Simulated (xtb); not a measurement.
## Frequency calculation of C2H6F3GaS (part 1 of 2)

- system: C2H6F3GaS (Ga(SMe2)F3)
- method: GFN2-xTB (xtb 6.7.1 later snapshot)

The geometry was optimised with GFN2-xTB.

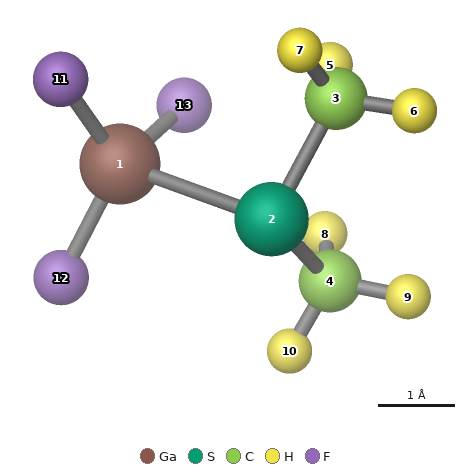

*The input geometry (ball-and-stick view, seen at an oblique angle; atoms are numbered from 1 in the order of the input). Sticks mark near contacts.*

Input (input.xyz):
```
13
start
Ga     0.47724     0.73597    -1.73176
S      0.42384     0.67632     0.72490
C      0.98785    -1.04232     0.90124
C     -1.37333     0.44585     0.86376
H      0.47326    -1.68654     0.19137
H      0.80037    -1.36018     1.92297
H      2.05635    -1.05058     0.69842
H     -1.71539    -0.30896     0.15854
H     -1.60362     0.15781     1.88553
H     -1.83679     1.40224     0.63213
F      2.17587     0.62131    -2.14367
F     -0.43849     2.17869    -2.12277
F     -0.42714    -0.76960    -1.98065
```

File xtb.inp:
```
$chrg 0
$spin 0
$hess
   sccacc=30
$end
```

Machine: 1 thread of Arm Neoverse V1, 24 GiB of memory available, shared host.

Command:
```bash
xtb input.xyz --hess -I xtb.inp --gfn2 > out.txt
```

The program's output:
```
* xtb version 6.7.1
   ID    Z sym.   atoms
    1   31 Ga     1
    2   16 S      2
    3    6 C      3, 4
    4    1 H      5-10
    5    9 F      11-13

           -------------------------------------------------
          |                Calculation Setup                |
           -------------------------------------------------

          program call               : xtb input.xyz --hess -I xtb.inp --gfn2
          coordinate file            : input.xyz
          omp threads                :                     1

           -------------------------------------------------
          |                 G F N 2 - x T B                 |
           -------------------------------------------------

      * Hamiltonian:
        H0-scaling (s, p, d)           1.850000    2.230000    2.230000
        zeta-weighting                 0.500000
      * Dispersion:
        s8                             2.700000
        a1                             0.520000
        a2                             5.000000
        s9                             5.000000
      * Repulsion:
        kExp                           1.500000    1.000000
        rExp                           1.000000
      * Coulomb:
        alpha                          2.000000
        third order                    shell-resolved
        anisotropic                    true
        a3                             3.000000
        a5                             4.000000
        cn-shift                       1.200000
        cn-exp                         4.000000
        max-rad                        5.000000

          ...................................................
          :                      SETUP                      :
          :.................................................:
          :  # basis functions                  46          :
          :  # atomic orbitals                  44          :
          :  # shells                           22          :
          :  # electrons                        44          :
          :  max. iterations                   250          :
          :  Hamiltonian                  GFN2-xTB          :
          :  restarted?                      false          :
          :  GBSA solvation                  false          :
          :  PC potential                    false          :
          :  electronic temp.          300.0000000     K    :
          :  accuracy                    1.0000000          :
          :  -> integral cutoff          0.2500000E+02      :
          :  -> integral neglect         0.1000000E-07      :
          :  -> SCF convergence          0.1000000E-05 Eh   :
          :  -> wf. convergence          0.1000000E-03 e    :
          :  Broyden damping             0.4000000          :
          :  net charge                          0          :
          :  unpaired electrons                  0          :
          ...................................................

 iter      E             dE          RMSdq      gap      omega  full diag
   1    -26.2448541 -0.262449E+02  0.903E+00    4.98       0.0  T
   2    -26.2987070 -0.538529E-01  0.702E+00    4.73       1.0  T
   3    -26.2996403 -0.933347E-03  0.188E+00    4.83       1.0  T
   4    -26.3003896 -0.749290E-03  0.396E-01    4.80       1.0  T
   5    -26.3004664 -0.768020E-04  0.183E-01    4.81       1.0  T
   6    -26.3004681 -0.170479E-05  0.710E-02    4.80       1.0  T
   7    -26.3004798 -0.116762E-04  0.164E-02    4.81       1.7  T
   8    -26.3004797  0.959276E-07  0.804E-03    4.81       3.4  T
   9    -26.3004799 -0.245062E-06  0.218E-03    4.81      12.7  T
  10    -26.3004800 -0.198166E-07  0.543E-04    4.81      51.0  T
  11    -26.3004800 -0.115626E-08  0.321E-04    4.81      86.4  T

   *** convergence criteria satisfied after 11 iterations ***

         #    Occupation            Energy/Eh            Energy/eV
      -------------------------------------------------------------
         1        2.0000           -0.8039669             -21.8771
       ...           ...                  ...                  ...
        16        2.0000           -0.4914004             -13.3717
        17        2.0000           -0.4892879             -13.3142
        18        2.0000           -0.4889843             -13.3059
        19        2.0000           -0.4802880             -13.0693
        20        2.0000           -0.4802120             -13.0672
        21        2.0000           -0.4787655             -13.0279
        22        2.0000           -0.4444227             -12.0934 (HOMO)
        23                         -0.2677613              -7.2862 (LUMO)
        24                         -0.2598440              -7.0707
        25                         -0.1932318              -5.2581
        26                         -0.0695639              -1.8929
        27                         -0.0666613              -1.8139
       ...                                ...                  ...
        44                          1.0281305              27.9769
      -------------------------------------------------------------
                  HL-Gap            0.1766615 Eh            4.8072 eV
             Fermi-level           -0.3560920 Eh           -9.6898 eV

 SCC (total)                   0 d,  0 h,  0 min,  0.009 sec
 SCC setup                      ...        0 min,  0.000 sec (  0.915%)
 Dispersion                     ...        0 min,  0.000 sec (  0.517%)
 classical contributions        ...        0 min,  0.000 sec (  0.110%)
 integral evaluation            ...        0 min,  0.001 sec ( 14.209%)
 iterations                     ...        0 min,  0.005 sec ( 55.413%)
 molecular gradient             ...        0 min,  0.002 sec ( 27.775%)
 printout                       ...        0 min,  0.000 sec (  0.897%)

         :::::::::::::::::::::::::::::::::::::::::::::::::::::
         ::                     SUMMARY                     ::
         :::::::::::::::::::::::::::::::::::::::::::::::::::::
         :: total energy             -26.172508565793 Eh    ::
         :: gradient norm              0.000054177007 Eh/a0 ::
         :: HOMO-LUMO gap              4.807202802469 eV    ::
         ::.................................................::
         :: SCC energy               -26.300457344238 Eh    ::
         :: -> isotropic ES            0.083630247331 Eh    ::
         :: -> anisotropic ES         -0.001588709244 Eh    ::
         :: -> anisotropic XC          0.004340236025 Eh    ::
         :: -> dispersion             -0.008953063209 Eh    ::
         :: repulsion energy           0.127948778446 Eh    ::
         :: add. restraining           0.000000000000 Eh    ::
         :: total charge              -0.000000000000 e     ::
         :::::::::::::::::::::::::::::::::::::::::::::::::::::

           -------------------------------------------------
          |                Numerical Hessian                |
           -------------------------------------------------
step length          :   0.00500
SCC accuracy         :  30.00000
Hessian scale factor :   1.00000
frozen atoms in %    :   0.00000    0
RMS gradient         :   0.00005
estimated CPU  time      0.01 min

writing file <hessian>, containing the non-mass-weighted Hessian matrix in atomic units (Eₕ/Bohr²).

 projected vibrational frequencies (cm⁻¹)
eigval :       -0.00    -0.00    -0.00     0.00     0.00     0.00
eigval :       18.64    60.68    92.69   113.07   115.16   131.95
eigval :      143.03   162.56   169.75   175.16   250.23   264.68
eigval :      386.55   446.90   469.90   695.44   730.78   893.81
eigval :      938.18   971.38  1001.95  1316.60  1322.38  1412.88
eigval :     1422.27  1422.55  1429.93  3007.49  3009.99  3032.12
eigval :     3033.30  3041.60  3043.65
           -------------------------------------------------
          |                Property Printout                |
           -------------------------------------------------

    * Orbital Energies and Occupations

         #    Occupation            Energy/Eh            Energy/eV
      -------------------------------------------------------------
         1        2.0000           -0.8039652             -21.8770
       ...           ...                  ...                  ...
        10        2.0000           -0.5478773             -14.9085
        11        2.0000           -0.5361934             -14.5906
        12        2.0000           -0.5155918             -14.0300
        13        2.0000           -0.5058332             -13.7644
        14        2.0000           -0.4980060             -13.5514
        15        2.0000           -0.4961279             -13.5003
        16        2.0000           -0.4914002             -13.3717
        17        2.0000           -0.4892878             -13.3142
        18        2.0000           -0.4889843             -13.3059
        19        2.0000           -0.4802879             -13.0693
        20        2.0000           -0.4802119             -13.0672
        21        2.0000           -0.4787654             -13.0279
        22        2.0000           -0.4444219             -12.0933 (HOMO)
        23                         -0.2677576              -7.2861 (LUMO)
        24                         -0.2598431              -7.0707
        25                         -0.1932303              -5.2581
        26                         -0.0695628              -1.8929
        27                         -0.0666603              -1.8139
        28                         -0.0646037              -1.7580
        29                         -0.0196393              -0.5344
        30                          0.0274248               0.7463
        31                          0.0284023               0.7729
        32                          0.0620793               1.6893
        33                          0.0722435               1.9658
       ...                                ...                  ...
        44                          1.0281316              27.9769
      -------------------------------------------------------------
                  HL-Gap            0.1766643 Eh            4.8073 eV
             Fermi-level           -0.3560897 Eh           -9.6897 eV

     #   Z          covCN         q      C6AA      α(0)
     1  31          2.890     0.199   213.670    32.781
     2  16          2.750     0.131   135.812    19.614
     3   6          3.745    -0.094    22.366     6.746
     4   6          3.745    -0.094    22.363     6.746
     5   1          0.925     0.111     1.691     2.033
     6   1          0.925     0.084     1.934     2.175
     7   1          0.925     0.102     1.770     2.081
     8   1          0.925     0.111     1.690     2.033
     9   1          0.925     0.084     1.936     2.176
    10   1          0.925     0.103     1.758     2.073
    11   9          0.693    -0.233    11.596     4.021
    12   9          0.693    -0.236    11.623     4.025
    13   9          0.692    -0.269    11.986     4.088

 Mol. C6AA /au·bohr⁶  :       2808.011590
 Mol. C8AA /au·bohr⁸  :     123168.127846
 Mol. α(0) /au        :         90.591105

Wiberg/Mayer (AO) data.
largest (>0.10) Wiberg bond orders for each atom

 ---------------------------------------------------------------------------
     #   Z sym  total        # sym  WBO       # sym  WBO       # sym  WBO
```
